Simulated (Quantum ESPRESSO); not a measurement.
# LiCl (Fm-3m): phonons by linear response, part 2 of 4

Wanted: phonon bands, density of states and zone-centre response of LiCl (Fm-3m).

Quantum ESPRESSO 7.5; DFT LDA, scalar-relativistic, plane waves, PseudoDojo norm-conserving pseudopotentials.

So far. Step 2 (A probe with smearing): A gap of 6.0 eV opens on this mesh, so the crystal is taken as an insulator; the start stands at -3.3 GPa. Step 4 (Ground state): The cell stands at -0.0030 GPa, close enough for phonons.

The database entry behind the starting cell differs from later determinations by our own check (0.1 to 0.3 % short, probably kX units), so it need not match the best structure at ambient conditions.

## (5) Phonons on a q mesh

Linear response treats each wavevector in the unit cell, with no supercell; the 4×4×4 mesh fixes the range of the force constants to be had.

ph.in

```
phonons
&inputph
   prefix = 'x'
   outdir = './tmp'
   fildyn = 'x.dyn'
   tr2_ph = 1.0d-18
   epsil = .true.
   ldisp = .true.
   nq1 = 4
   nq2 = 4
   nq3 = 4
/
```

Command:

```bash
OMP_NUM_THREADS=1 mpirun -n 4 ph.x -nk 4 -in ph.in > ph.out
```

Numbers of over 12 decimals in the logs are rounded to 6 here.

The program printed:

```text
[banners, grids, parts of the stress and lines that vanish by symmetry left out]
[banner, memory and clock lines left out]
Program PHONON v.7.5

[...]
Exchange-correlation= PW
                           (   1   4   0   0   0   0   0)
[...]
(   8 q-points):
[...]
kinetic-energy cut-off    =      81.0000  Ry
     charge density cut-off    =     324.0000  Ry
     convergence threshold     =      1.0E-18
[...]
Exchange-correlation= PW
                           (   1   4   0   0   0   0   0)
[...]
q = (   0.0000000   0.0000000   0.0000000 )
     49 Sym.Ops. (with q -> -q+G )
     G cutoff =  722.3012  (  20179 G-vectors)     FFT grid: ( 40, 40, 40)
     number of k points=    29
[...]
Mode symmetry, O_h (m-3m)  point group:
[...]
Dielectric constant
[...]
End of electric fields calculation
          Dielectric constant in cartesian axis
          (       3.189027532       0.000000000      -0.000000000 )
          (       0.000000000       3.189027532       0.000000000 )
          (      -0.000000000       0.000000000       3.189027532 )
          Effective charges (d Force / dE) in cartesian axis without acoustic sum rule applied (asr)
           atom    1  Li    Mean Z*:        1.16591
      Ex  (        1.16591       -0.00000        0.00000 )
      Ey  (       -0.00000        1.16591        0.00000 )
      Ez  (        0.00000        0.00000        1.16591 )
           atom    2  Cl    Mean Z*:       -1.16681
      Ex  (       -1.16681        0.00000        0.00000 )
      Ey  (        0.00000       -1.16681       -0.00000 )
      Ez  (        0.00000       -0.00000       -1.16681 )
          Effective charges Sum: Mean:       -0.00090
[...]
Effective charges (d Force / dE) in cartesian axis with asr applied:
           atom    1  Li    Mean Z*:        1.16636
[...]
atom    2  Cl    Mean Z*:       -1.16636
[...]
Representation #   1 modes #   1   2   3
[...]
End of self-consistent calculation
     Convergence has been achieved
     Representation #   2 modes #   4   5   6
[...]
End of self-consistent calculation
     Convergence has been achieved
[...]
Dielectric constant in cartesian axis
          (       3.189027532       0.000000000      -0.000000000 )
          (       0.000000000       3.189027532       0.000000000 )
          (      -0.000000000       0.000000000       3.189027532 )
          Effective charges (d Force / dE) in cartesian axis without acoustic sum rule applied (asr)
           atom    1  Li    Mean Z*:        1.16591
      Ex  (        1.16591       -0.00000        0.00000 )
      Ey  (       -0.00000        1.16591        0.00000 )
      Ez  (        0.00000        0.00000        1.16591 )
           atom    2  Cl    Mean Z*:       -1.16681
      Ex  (       -1.16681        0.00000        0.00000 )
      Ey  (        0.00000       -1.16681       -0.00000 )
      Ez  (        0.00000       -0.00000       -1.16681 )
          Effective charges Sum: Mean:       -0.00090
[...]
Effective charges (d Force / dE) in cartesian axis with asr applied:
           atom    1  Li    Mean Z*:        1.16636
[...]
atom    2  Cl    Mean Z*:       -1.16636
[...]
Effective charges (d P / du) in cartesian axis
[...]
q = (    0.000000000   0.000000000   0.000000000 )
[...]
freq (    1) =      -0.032285 [THz] =      -1.076907 [cm-1]
     freq (    2) =      -0.032285 [THz] =      -1.076907 [cm-1]
     freq (    3) =      -0.032285 [THz] =      -1.076907 [cm-1]
     freq (    4) =       6.852914 [THz] =     228.588613 [cm-1]
     freq (    5) =       6.852914 [THz] =     228.588613 [cm-1]
     freq (    6) =       6.852914 [THz] =     228.588613 [cm-1]
[...]
Mode symmetry, O_h (m-3m)  point group:
     freq (   1-   3) =         -1.1  [cm-1]   --> T_1u G_15  G_4- I
     freq (   4-   6) =        228.6  [cm-1]   --> T_1u G_15  G_4- I
[...]
Mode symmetry, C_3v (3m)   point group:
[...]
Representation #   1 mode #   1
[...]
End of self-consistent calculation
     Convergence has been achieved
     Representation #   2 mode #   2
[...]
End of self-consistent calculation
     Convergence has been achieved
     Representation #   3 modes #   3   4
[...]
Convergence has been achieved
     Representation #   4 modes #   5   6
[...]
Convergence has been achieved
[...]
q = (   -0.250000000   0.250000000  -0.250000000 )
[...]
freq (    1) =       2.686886 [THz] =      89.624864 [cm-1]
     freq (    2) =       2.686886 [THz] =      89.624864 [cm-1]
     freq (    3) =       4.571814 [THz] =     152.499289 [cm-1]
     freq (    4) =       6.939109 [THz] =     231.463747 [cm-1]
     freq (    5) =       6.939109 [THz] =     231.463747 [cm-1]
     freq (    6) =      12.449671 [THz] =     415.276325 [cm-1]
[...]
Mode symmetry, C_3v (3m)   point group:
     freq (   1-   2) =         89.6  [cm-1]   --> E    L_3
     freq (   3-   3) =        152.5  [cm-1]   --> A_1  L_1
     freq (   4-   5) =        231.5  [cm-1]   --> E    L_3
     freq (   6-   6) =        415.3  [cm-1]   --> A_1  L_1
[...]
Mode symmetry, D_3d (-3m)  point group:
[...]
Representation #   1 mode #   1
[...]
Convergence has been achieved
     Representation #   2 modes #   2   3
[...]
Convergence has been achieved
     Representation #   3 mode #   4
[...]
Convergence has been achieved
     Representation #   4 modes #   5   6
[...]
Convergence has been achieved
[...]
q = (    0.500000000  -0.500000000   0.500000000 )
[...]
freq (    1) =       3.797185 [THz] =     126.660444 [cm-1]
     freq (    2) =       3.797185 [THz] =     126.660444 [cm-1]
[...]
Mode symmetry, D_3d (-3m)  point group:
     freq (   1-   2) =        126.7  [cm-1]   --> E_g  L_3
     freq (   3-   3) =        214.9  [cm-1]   --> A_1g L_1
     freq (   4-   5) =        233.8  [cm-1]   --> E_u  L_3'
     freq (   6-   6) =        418.3  [cm-1]   --> A_2u L_2'
[...]
Mode symmetry, C_4v (4mm)  point group:
[...]
Convergence has been achieved
[...]
Convergence has been achieved
[...]
Convergence has been achieved
[...]
Convergence has been achieved
[...]
q = (    0.000000000   0.500000000   0.000000000 )
[...]
Mode symmetry, C_4v (4mm)  point group:
     freq (   1-   2) =         98.0  [cm-1]   --> E    G_5 D_5
     freq (   3-   3) =        167.2  [cm-1]   --> A_1  G_1 D_1
     freq (   4-   5) =        236.9  [cm-1]   --> E    G_5 D_5
     freq (   6-   6) =        337.8  [cm-1]   --> A_1  G_1 D_1
[...]
Mode symmetry, C_s (m)     point group:
[...]
q = (    0.750000000  -0.250000000   0.750000000 )
[...]
Mode symmetry, C_s (m)     point group:
     freq (   1-   1) =        130.9  [cm-1]   --> A''
     freq (   2-   2) =        160.6  [cm-1]   --> A'
     freq (   3-   3) =        189.0  [cm-1]   --> A'
     freq (   4-   4) =        236.3  [cm-1]   --> A''
     freq (   5-   5) =        249.4  [cm-1]   --> A'
     freq (   6-   6) =        325.0  [cm-1]   --> A'
[...]
Mode symmetry, C_2v (mm2)  point group:
[...]
q = (    0.500000000   0.000000000   0.500000000 )
[...]
Mode symmetry, C_2v (mm2)  point group:
     freq (   1-   1) =        127.7  [cm-1]   --> B_1  D_3  S_3
     freq (   2-   2) =        144.2  [cm-1]   --> B_2  D_4  S_4
     freq (   3-   3) =        191.9  [cm-1]   --> A_1  D_1  S_1
     freq (   4-   4) =        230.3  [cm-1]   --> B_1  D_3  S_3
     freq (   5-   5) =        248.2  [cm-1]   --> B_2  D_4  S_4
     freq (   6-   6) =        360.6  [cm-1]   --> A_1  D_1  S_1
[...]
Mode symmetry, D_4h(4/mmm) point group:
[...]
Convergence has been achieved
[...]
Convergence has been achieved
[...]
Convergence has been achieved
[...]
Convergence has been achieved
[...]
q = (    0.000000000  -1.000000000   0.000000000 )
[...]
freq (    5) =       7.255273 [THz] =     242.009842 [cm-1]
     freq (    6) =       7.963074 [THz] =     265.619558 [cm-1]
[...]
Mode symmetry, D_4h(4/mmm) point group:
     freq (   1-   2) =        128.4  [cm-1]   --> E_u  X_5' M_5'
     freq (   3-   3) =        193.0  [cm-1]   --> A_2u X_4' M_4'
     freq (   4-   5) =        242.0  [cm-1]   --> E_u  X_5' M_5'
     freq (   6-   6) =        265.6  [cm-1]   --> A_2u X_4' M_4'
[...]
Mode symmetry, D_2d (-42m) point group:
[...]
Representation #   1 mode #   1
[...]
Convergence has been achieved
     Representation #   2 mode #   2
[...]
Convergence has been achieved
     Representation #   3 modes #   3   4
[...]
End of self-consistent calculation
     Convergence has been achieved
     Representation #   4 modes #   5   6
[...]
End of self-consistent calculation
     Convergence has been achieved
[...]
q = (   -0.500000000  -1.000000000   0.000000000 )
[...]
freq (    1) =       4.913647 [THz] =     163.901621 [cm-1]
     freq (    2) =       5.085494 [THz] =     169.633824 [cm-1]
     freq (    3) =       5.085494 [THz] =     169.633824 [cm-1]
     freq (    4) =       7.666202 [THz] =     255.716974 [cm-1]
     freq (    5) =       7.666202 [THz] =     255.716974 [cm-1]
     freq (    6) =       8.263014 [THz] =     275.624486 [cm-1]
[...]
Mode symmetry, D_2d (-42m) point group:
     freq (   1-   1) =        163.9  [cm-1]   --> A_1  X_1  W_1
     freq (   2-   3) =        169.6  [cm-1]   --> E    X_5  W_3
     freq (   4-   5) =        255.7  [cm-1]   --> E    X_5  W_3
     freq (   6-   6) =        275.6  [cm-1]   --> B_2  X_3  W_2
```

It took 13 min on 4 MPI ranks of Arm Neoverse V2, shared host.

Numbers from this step:

| Item | Value |
| --- | --- |
| miss of the charge sum rule | 9.00e-4 e |
| largest acoustic frequency at the zone centre before the sum rule | -1.08 cm⁻¹ |
| highest optical zone-centre mode (no LO-TO term) | 228.6 cm⁻¹ |
| lowest optical zone-centre mode | 228.6 cm⁻¹ |
| mean high-frequency dielectric constant | 3.189 |
| largest Born charge in size (third of the trace) | 1.167 e |
| lowest mode on the q mesh (acoustic ones at the zone centre apart) | 89.62 cm⁻¹ |

Frequencies (cm⁻¹) at each irreducible wavevector; negative means imaginary. Frequencies by wavevector:

| q (fractions) | star | mode 1 | mode 2 | mode 3 | mode 4 | mode 5 | mode 6 |
| --- | --- | --- | --- | --- | --- | --- | --- |
| 0 0 0 | 1 | -1.08 | -1.08 | -1.08 | 228.6 | 228.6 | 228.6 |
| 0 0 0.25 | 8 | 89.62 | 89.62 | 152.5 | 231.5 | 231.5 | 415.3 |
| 0 0 -0.5 | 4 | 126.7 | 126.7 | 214.9 | 233.8 | 233.8 | 418.3 |
| 0 0.25 0.25 | 6 | 97.96 | 97.96 | 167.2 | 236.9 | 236.9 | 337.8 |
| 0 0.25 -0.5 | 24 | 130.9 | 160.6 | 189 | 236.3 | 249.4 | 325 |
| 0 0.25 -0.25 | 12 | 127.7 | 144.2 | 191.9 | 230.3 | 248.2 | 360.6 |
| 0 -0.5 -0.5 | 3 | 128.4 | 128.4 | 193 | 242 | 242 | 265.6 |
| 0.25 -0.5 -0.25 | 6 | 163.9 | 169.6 | 169.6 | 255.7 | 255.7 | 275.6 |

Born charge (rows field, columns displacement), before the sum rule (e), principal values of the symmetric part by kind of site:

| atom | atoms with these values | low | middle | high | mean |
| --- | --- | --- | --- | --- | --- |
| Li1 | 1 | 1.17 | 1.17 | 1.17 | 1.17 |
| Cl2 | 1 | -1.17 | -1.17 | -1.17 | -1.17 |

In full for Cl2:

```
-1.17  0.00  0.00
 0.00 -1.17  0.00
 0.00  0.00 -1.17
```

High-frequency dielectric tensor:

```
3.19 0.00 0.00
0.00 3.19 0.00
0.00 0.00 3.19
```

The acoustic modes at Γ come out as far as 1.1 cm⁻¹ from zero, where they should vanish, a small numerical error; the Born charges miss their sum rule by 9.0e-4 e, which is good.

## (6) Fourier transform to real space

The dynamical matrices of the mesh are Fourier-transformed to force constants in real space, after the long-range dipole part is taken out.

q2r.in

```
&input
   fildyn = 'x.dyn'
   zasr = 'simple'
   flfrc = 'x.fc'
/
```

Command:

```bash
q2r.x < q2r.in > q2r.out
```

The program printed:

```text
[banners, grids, parts of the stress and lines that vanish by symmetry left out]
[banner, memory and clock lines left out]
Program Q2R v.7.5

  reading grid info from file x.dyn0

  reading force constants from file x.dyn1
 macroscopic fields = T
   3.18903   0.00000  -0.00000
   0.00000   3.18903   0.00000
[...]
na=            1
[...]
na=            2
[...]
0.00000  -1.16681  -0.00000
   0.00000  -0.00000  -1.16681
  alpha Ewald:    2.229325
  nqs=            1
 q=   0.00000000  0.00000000  0.00000000
  reading force constants from file x.dyn2
  alpha Ewald:    2.229325
  nqs=            8
 q=  -0.25000000  0.25000000 -0.25000000
[...]
reading force constants from file x.dyn7
  alpha Ewald:    2.229325
  nqs=            3
[...]
reading force constants from file x.dyn8
  alpha Ewald:    2.229325
  nqs=            6
[...]
q=  -1.00000000 -0.50000000  0.00000000
 q=   0.00000000 -0.50000000 -1.00000000

      q-space grid ok, #points =   64

      fft-check success (sum of imaginary terms < 10^-12)
```

Wall time 0.49 s (1 thread).

## (7) Dispersion

From the force constants any wavevector is cheap; points of the mesh come back as solved, but for the sum rule and, in polar crystals, the LO-TO term at Γ; the rest is interpolation.

matdyn.in

```
&input
   asr = 'simple'
   flfrc = 'x.fc'
   flfrq = 'x.freq'
   flvec = 'x.modes'
   q_in_band_form = .true.
   q_in_cryst_coord = .true.
/
8
  0.0000000   0.0000000   0.0000000  12  ! GAMMA
 -0.0000000   0.5000000   0.5000000  12  ! X
  0.0000000   0.6250000   0.3750000   1  ! U
 -0.3750000   0.3750000  -0.0000000  12  ! K
  0.0000000   0.0000000   0.0000000  12  ! GAMMA
 -0.0000000   0.5000000  -0.0000000  12  ! L
 -0.2500000   0.5000000   0.2500000  12  ! W
 -0.0000000   0.5000000   0.5000000   1  ! X
```

Command:

```bash
matdyn.x -in matdyn.in > matdyn.out
```

The program printed:

```text
[banner, memory and clock lines left out]
Program MATDYN v.7.5

 mass for atomic type   1 not given; uses mass from file x.fc
 mass for atomic type   2 not given; uses mass from file x.fc
```

Elapsed: 0.5 s, on 1 thread.

Read from the output:

```
lowest frequency on the path : 0 cm⁻¹
```

Matdyn.x, sum rule simple. Phonon branches along the path, in cm⁻¹:

| point | branch 1 | branch 2 | branch 3 | branch 4 | branch 5 | branch 6 |
| --- | --- | --- | --- | --- | --- | --- |
| Γ | 0 | 0 | 0 | 229 | 229 | 413 |
| X | 128 | 128 | 193 | 242 | 242 | 266 |
| U | 137 | 177 | 183 | 240 | 260 | 288 |
| jump to K | 137 | 177 | 183 | 240 | 260 | 288 |
| Γ | 0 | 0 | 0 | 229 | 229 | 413 |
| L | 127 | 127 | 215 | 234 | 234 | 418 |
| W | 164 | 170 | 170 | 256 | 256 | 276 |
| X | 128 | 128 | 193 | 242 | 242 | 266 |

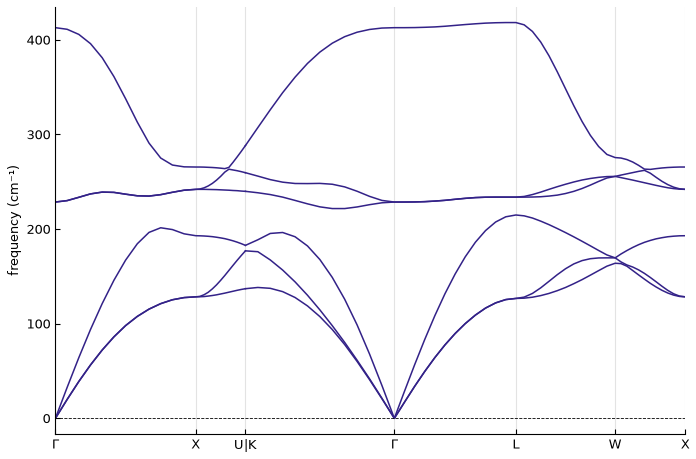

Phonon branches along the path.

All branches are real along the path.

## (8) Density of states

Sums over the zone need many more wavevectors than were solved, so the interpolation is sampled on a dense mesh.

matdyn.in

```
&input
   asr = 'simple'
   flfrc = 'x.fc'
   dos = .true.
   fldos = 'x.dos'
   nk1 = 16
   nk2 = 16
   nk3 = 16
   deltaE = 1.0
/
```

Command:

```bash
matdyn.x -in matdyn.in > matdyn.out
```

The program printed:

```text
[banner, memory and clock lines left out]
Program MATDYN v.7.5

 mass for atomic type   1 not given; uses mass from file x.fc
 mass for atomic type   2 not given; uses mass from file x.fc
```

The job ended after 3.7 s (1 thread).

Read from the output:

```
share of modes beyond 3i cm⁻¹ on the dense interpolated mesh : 0
zero-point energy per atom                                   : 39.28 meV
heat capacity at 300 K                                       : 22.72 J/(mol atoms K)
vibrational entropy at 300 K                                 : 27.61 J/(mol atoms K)
```

The phonon density of states has structure finer than the step of the table below, so its rows give means over 25 cm⁻¹, whole bins alone (the curve runs from 0 to 418 cm⁻¹). Peaks (cm⁻¹: height): total 136.0: 0.0501, 190.0: 0.0646, 236.0: 0.107; Cl 136.0: 0.0467, 190.0: 0.0569, 240.0: 0.0123; Li 236.0: 0.0984.

Tetrahedra. The phonon density of states by wavenumber; means over each step; values in 1/cm⁻¹/cell:

| wavenumber (cm⁻¹) | total | Cl | Li |
| --- | --- | --- | --- |
| 25 | 2.6e-4 | 2.2e-4 | 4.1e-5 |
| 50 | 0.00146 | 0.00125 | 2.2e-4 |
| 75 | 0.00418 | 0.00363 | 5.5e-4 |
| 100 | 0.0103 | 0.00919 | 0.00114 |
| 125 | 0.0335 | 0.0308 | 0.00262 |
| 150 | 0.0284 | 0.0264 | 0.00198 |
| 175 | 0.0190 | 0.0172 | 0.00179 |
| 200 | 0.0231 | 0.0207 | 0.00247 |
| 225 | 0.0286 | 0.00230 | 0.0263 |
| 250 | 0.0524 | 0.00702 | 0.0454 |
| 275 | 0.00517 | 2.8e-4 | 0.00489 |
| 300 | 0.00622 | 1.1e-4 | 0.00611 |
| 325 | 0.00634 | 1.1e-4 | 0.00622 |
| 350 | 0.00658 | 1.8e-4 | 0.00639 |
| 375 | 0.00703 | 3.1e-4 | 0.00672 |
| 400 | 0.00811 | 5.8e-4 | 0.00753 |

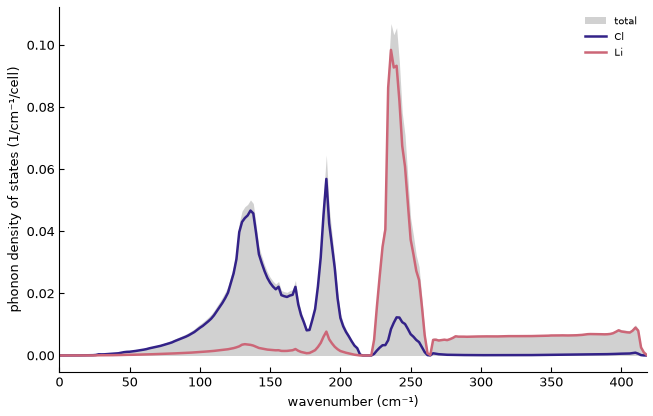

Phonon density of states, plotted against wavenumber.

Harmonic thermodynamic functions per atom, summed over the density of states scaled to three modes an atom; melting is ignored. Thermodynamic functions:

| T (K) | F_vib (meV/atom) | S (J/mol-atom/K) | C_V (J/mol-atom/K) |
| --- | --- | --- | --- |
| 0 | 39.28 | 0 | 0 |
| 50 | 39.11 | 1.417 | 4.086 |
| 100 | 37 | 7.072 | 12.76 |
| 200 | 23.34 | 18.82 | 20.39 |
| 300 | -0.94 | 27.61 | 22.72 |
| 400 | -33.16 | 34.28 | 23.64 |
| 500 | -71.55 | 39.61 | 24.1 |
| 600 | -115 | 44.03 | 24.35 |
| 700 | -162.6 | 47.8 | 24.5 |
| 800 | -213.9 | 51.08 | 24.61 |
| 900 | -268.3 | 53.98 | 24.68 |
| 1000 | -325.7 | 56.58 | 24.73 |

At 300 K the heat capacity has reached 91 % of the Dulong-Petit value.

## (9) Modes with the sum rule

A rigid shift of the crystal must cost nothing, but grids and finite bases break this; the acoustic sum rule is imposed before the matrix is diagonalised again. With Born charges the intensities follow, and the static dielectric tensor.

dynmat.in

```
&input
   fildyn = 'x.dyn1'
   asr = 'simple'
   fileig = 'dynmat.eig'
   lperm = .true.
/
```

Command:

```bash
dynmat.x -in dynmat.in > dynmat.out
```

The program printed:

```text
[banner, memory and clock lines left out]
Program DYNMAT v.7.5

     Reading Dynamical Matrix from file x.dyn1
     ...Force constants read
     ...epsilon and Z* read
     A direction for q was not specified:TO-LO splitting will be absent

     Polarizability (A^3 units)
     multiply by 0.578143 for Clausius-Mossotti correction
         5.328247    0.000000   -0.000000
         0.000000    5.328247    0.000000
        -0.000000    0.000000    5.328247

     IR activities are in (D/A)^2/amu units

# mode   [cm-1]    [THz]      IR
    1     -0.00   -0.0000    0.0000
    2     -0.00   -0.0000    0.0000
    3     -0.00   -0.0000    0.0000
    4    228.60    6.8531    5.4078
    5    228.60    6.8531    5.4078
    6    228.60    6.8531    5.4078

Electronic dielectric permittivity tensor (relative, adimensional)
         3.189028    0.000000   -0.000000
         0.000000    3.189028    0.000000
        -0.000000    0.000000    3.189028

 ... with zone-center polar mode contributions
        10.405014    0.000000    0.000000
         0.000000   10.405014    0.000000
         0.000000    0.000000   10.405014
```

Run time: 0.47 s. Hardware: 1 thread.

Numbers from this step:

```yaml
mean_static_dielectric_constant: 10.40
```

Unit eigenvectors of the mass-weighted matrix after the sum rule; no LO-TO term. Modes at Γ, with each element's share of the kinetic energy:

| mode | frequency (cm⁻¹) | symmetry | Li % | Cl % |
| --- | --- | --- | --- | --- |
| 1 | 0.0 | acoustic | 16 | 84 |
| 2 | 0.0 | acoustic | 16 | 84 |
| 3 | 0.0 | acoustic | 16 | 84 |
| 4 | 228.6 | T1u | 84 | 16 |
| 5 | 228.6 | T1u | 84 | 16 |
| 6 | 228.6 | T1u | 84 | 16 |

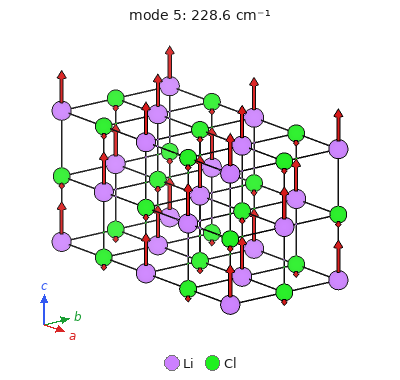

Displacement patterns of mode 5 at Γ; arrows are exaggerated. 2×1×1 conventional cells are drawn. Some periodic images of atoms are drawn too.

Degenerate modes summed, no LO-TO term. Infrared lines, with heights relative to the strongest:

| position (cm⁻¹) | lines merged | label | IR intensity, relative |
| --- | --- | --- | --- |
| 229 | 3 | T1u | 100 |

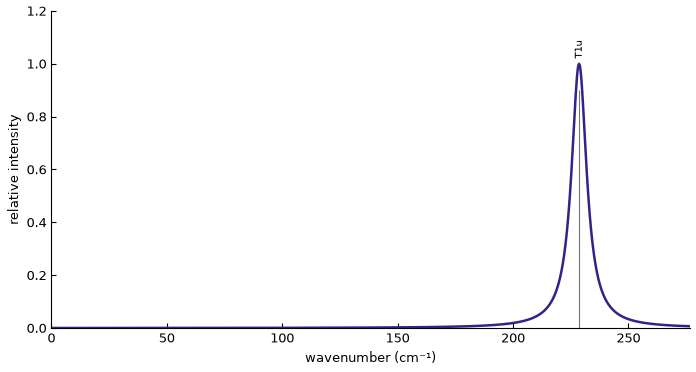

The infrared spectrum, broadened with Lorentzians of width 8 cm⁻¹; bars mark the lines.

Static dielectric tensor (ions relaxed, fixed cell):

```
10.40  0.00  0.00
 0.00 10.40  0.00
 0.00  0.00 10.40
```

The rule moves no optical mode by more than 0.1 cm⁻¹.

## (10) Sum rules set otherwise (asr no)

Without the rule the raw error of the acoustic modes shows.

dynmat.in

```
&input
   fildyn = 'x.dyn1'
   asr = 'no'
   fileig = 'dynmat.eig'
   lperm = .true.
/
```

Command:

```bash
dynmat.x -in dynmat.in > dynmat.out
```

The program printed:

```text
[banner, memory and clock lines left out]
Program DYNMAT v.7.5

     Reading Dynamical Matrix from file x.dyn1
     ...Force constants read
     ...epsilon and Z* read
     A direction for q was not specified:TO-LO splitting will be absent

     Polarizability (A^3 units)
     multiply by 0.578143 for Clausius-Mossotti correction
         5.328247    0.000000   -0.000000
         0.000000    5.328247    0.000000
        -0.000000    0.000000    5.328247

     IR activities are in (D/A)^2/amu units

# mode   [cm-1]    [THz]      IR
    1     -1.08   -0.0323    0.0000
    2     -1.08   -0.0323    0.0000
    3     -1.08   -0.0323    0.0000
    4    228.59    6.8529    5.4050
    5    228.59    6.8529    5.4050
    6    228.59    6.8529    5.4050

Electronic dielectric permittivity tensor (relative, adimensional)
         3.189028    0.000000   -0.000000
         0.000000    3.189028    0.000000
        -0.000000    0.000000    3.189028

 ... with zone-center polar mode contributions
        10.401727    0.000000    0.000000
         0.000000   10.401727   -0.000000
         0.000000   -0.000000   10.401727
```

Wall time 0.47 s (1 thread).

Zone-centre frequencies as printed; negative means imaginary. Modes:

| mode | frequency (cm⁻¹) |
| --- | --- |
| 1 | -1.08 |
| 2 | -1.08 |
| 3 | -1.08 |
| 4 | 228.6 |
| 5 | 228.6 |
| 6 | 228.6 |

Against the first rule no mode moves by more than 1.1 cm⁻¹.

[end of part 2 of 4]

[Host names and launcher messages were left out of these logs when they were recorded.]

[Logs are printed without paths, hosts, clocks, repeated set-up lines and the standing remarks that a program may print on its own settings, such as how far it seeks lower states.]

[Hosts, paths, dates, database ids (printed as entryN), source tags and the programs' standing remarks are cut or masked in the printed files.]
